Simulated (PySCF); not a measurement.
**Two runs on C₄H₉FS**

System: C₄H₉FS, SMILES CCCSCF.
Method of run 1: TDDFT PBE0/6-31G*, vertical, gas phase, core orbitals frozen in the response (PySCF 2.14.0).

The geometry comes from this level: PBE0-D3(BJ)/def2-SVP. Text and figures count atoms from 1; the logs count them from 0 in places.

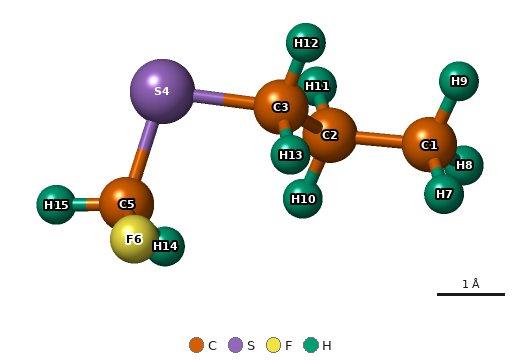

Figure 1. The input geometry (ball-and-stick view, seen at a tilt; atoms are numbered from 1 in the order of the input). Bond lengths as drawn: C–C 1.52 Å, C–F 1.37 Å, C–H 1.10 Å and C–S 1.79 to 1.82 Å.

**Input, run 1**
```
{"job": {"kind": "uv", "xc": "PBE0", "basis": "6-31G*"}, "charge": 0, "multiplicity": 1}
C     -2.231893    -0.145936    -0.071481
C     -0.810604    -0.643585     0.147934
C      0.029148     0.335341     0.952557
S      1.725776    -0.222835     1.293260
C      2.499140     0.195888    -0.267119
F      2.623493     1.544583    -0.455955
H     -2.243699     0.815267    -0.609744
H     -2.821738    -0.864197    -0.660635
H     -2.753393     0.006580     0.887073
H     -0.326814    -0.828411    -0.826617
H     -0.821105    -1.615471     0.668230
H     -0.418262     0.512466     1.943529
H      0.096849     1.318966     0.460490
H      1.921599    -0.216987    -1.110991
H      3.498733    -0.267798    -0.248951
```

The first line tells a small driver script what to run in PySCF; the rest is the geometry in Å.

Launched with:
```bash
OMP_NUM_THREADS=1 python <driver script> task.json out
```

Hardware: 1 CPU thread, shared host.

**Output (run 1)**
```
coarse grid: 12640 points
cycle   1  E = -655.4021801056  dE =  4.259e-01  |g| = 5.413e-01  |ddm| = 3.375e+00
cycle   2  E = -655.3663727003  dE =  3.581e-02  |g| = 7.266e-01  |ddm| = 9.737e-01
cycle   3  E = -655.4615638722  dE = -9.519e-02  |g| = 5.987e-02  |ddm| = 5.283e-01
cycle   4  E = -655.4623478043  dE = -7.839e-04  |g| = 2.090e-02  |ddm| = 8.519e-02
cycle   5  E = -655.4624523552  dE = -1.046e-04  |g| = 4.847e-03  |ddm| = 2.211e-02
cycle   6  E = -655.4624581322  dE = -5.777e-06  |g| = 1.157e-03  |ddm| = 6.472e-03
final grid: 116536 points
cycle   7  E = -655.4148216904  dE = -2.124e-05  |g| = 1.069e-02  |ddm| = 2.435e-02
cycle   8  E = -655.4148046231  dE =  1.707e-05  |g| = 1.372e-02  |ddm| = 2.275e-02
cycle   9  E = -655.4148505184  dE = -4.590e-05  |g| = 6.527e-04  |ddm| = 1.308e-02
cycle  10  E = -655.4148506079  dE = -8.946e-08  |g| = 2.159e-04  |ddm| = 7.745e-04
cycle  11  E = -655.4148506169  dE = -9.006e-09  |g| = 4.353e-05  |ddm| = 1.875e-04
cycle  12  E = -655.4148506173  dE = -4.286e-10  |g| = 1.663e-05  |ddm| = 7.102e-05
converged SCF energy = -655.4148506173

Static polarisability (au): isotropic 60.409, principal 50.083 57.141 74.003

Singlet excitations
state   eV       nm        f      main configurations
  1   6.0951    203.4   0.00040   H->L 0.99
  2   7.7705    159.6   0.01192   H->L+1 0.94
  3   7.9831    155.3   0.00202   H->L+2 0.94
  4   8.5895    144.3   0.11110   H-1->L 0.81
  5   8.7269    142.1   0.00551   H->L+3 0.90, H->L+4 0.08
  6   9.1415    135.6   0.01504   H-2->L 0.45, H->L+4 0.34
  7   9.2816    133.6   0.00293   H->L+4 0.40, H-2->L 0.37
  8   9.3905    132.0   0.02771   H->L+5 0.64, H-3->L 0.12
  9   9.5699    129.6   0.01707   H-1->L+1 0.36, H-3->L 0.25, H->L+5 0.16
 10   9.6146    129.0   0.04234   H-1->L+1 0.47, H-3->L 0.42

Triplet excitations (Tamm-Dancoff, eV): 5.4941 6.6617 7.1645 7.6113
```

For run 2 the input was changed thus:
```diff
-"basis": "6-31G*"
+"basis": "def2-TZVP"
```

What does this change do to the results?

The total energy of run 2 is 90.3 kcal/mol lower, which measures the change of settings and not a stability. The HOMO goes from −6.71 to −6.85 eV. The LUMO goes from 1.22 to 0.72 eV. The lowest excitation goes from 6.10 to 5.85 eV. The strongest computed line goes from 8.59 to 8.53 eV (the strongest in each run, whichever transition that is). The SCF takes 13 iterations against 12. The basis functions go from 106 to 246.

**Output (run 2)**
```
coarse grid: 12640 points
cycle   1  E = -655.5079244973  dE =  4.089e-01  |g| = 5.273e-01  |ddm| = 2.686e+00
cycle   2  E = -655.4683901996  dE =  3.953e-02  |g| = 7.403e-01  |ddm| = 8.324e-01
cycle   3  E = -655.5615031090  dE = -9.311e-02  |g| = 6.927e-02  |ddm| = 4.655e-01
cycle   4  E = -655.5623191284  dE = -8.160e-04  |g| = 3.136e-02  |ddm| = 9.001e-02
cycle   5  E = -655.5625257176  dE = -2.066e-04  |g| = 5.420e-03  |ddm| = 2.520e-02
cycle   6  E = -655.5625319114  dE = -6.194e-06  |g| = 2.006e-03  |ddm| = 5.858e-03
final grid: 116536 points
cycle   7  E = -655.5586568683  dE = -6.992e-05  |g| = 1.106e-02  |ddm| = 5.211e-02
cycle   8  E = -655.5586388513  dE =  1.802e-05  |g| = 1.378e-02  |ddm| = 1.669e-02
cycle   9  E = -655.5586832433  dE = -4.439e-05  |g| = 9.790e-04  |ddm| = 9.996e-03
cycle  10  E = -655.5586834463  dE = -2.030e-07  |g| = 3.153e-04  |ddm| = 9.156e-04
cycle  11  E = -655.5586834682  dE = -2.189e-08  |g| = 7.931e-05  |ddm| = 2.496e-04
cycle  12  E = -655.5586834696  dE = -1.416e-09  |g| = 2.345e-05  |ddm| = 7.873e-05
cycle  13  E = -655.5586834697  dE = -1.151e-10  |g| = 5.900e-06  |ddm| = 2.326e-05
converged SCF energy = -655.5586834697

Static polarisability (au): isotropic 69.855, principal 59.039 65.507 85.021

Singlet excitations
state   eV       nm        f      main configurations
  1   5.8536    211.8   0.00015   H->L 0.87, H->L+1 0.10
  2   6.7878    182.7   0.01880   H->L+1 0.88, H->L 0.09
  3   7.4203    167.1   0.00912   H->L+2 0.86
  4   7.7317    160.4   0.00118   H->L+3 0.77, H->L+4 0.13
  5   7.8783    157.4   0.00349   H->L+4 0.66, H->L+6 0.10
  6   8.0021    154.9   0.01110   H->L+5 0.52, H->L+7 0.12, H-1->L 0.10
  7   8.2040    151.1   0.03455   H->L+6 0.32, H->L+5 0.31, H-1->L 0.27
  8   8.3749    148.0   0.02833   H->L+6 0.40, H-1->L 0.26, H->L+7 0.24
  9   8.5332    145.3   0.08070   H->L+7 0.55, H-1->L 0.22, H-1->L+1 0.09
 10   8.6536    143.3   0.04703   H-1->L+1 0.81

Triplet excitations (Tamm-Dancoff, eV): 5.2887 6.3605 6.5957 6.9783
```

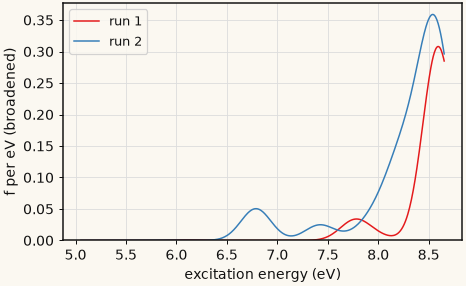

Figure 2. Absorption of the two runs from their computed states, each broadened by a Gaussian of 0.35 eV full width; the range ends where the shorter list of states ends.

**The two runs side by side**

| quantity | run 1 | run 2 |
| --- | --- | --- |
| outcome | converged | converged |
| total energy (hartree) | −655.414851 | −655.558683 |
| HOMO (eV) | −6.71 | −6.85 |
| LUMO (eV) | 1.22 | 0.72 |
| dipole moment (D) | 1.89 | 1.87 |
| lowest excitation (eV) | 6.10 | 5.85 |
| SCF iterations | 12 | 13 |
| strongest computed line (eV) | 8.59 | 8.53 |
| basis functions | 106 | 246 |
| wall time (shared host) | 13 s | 40 s |

Hardware for the timed runs behind this: one thread of Arm Neoverse V1. The machines were shared with other jobs.
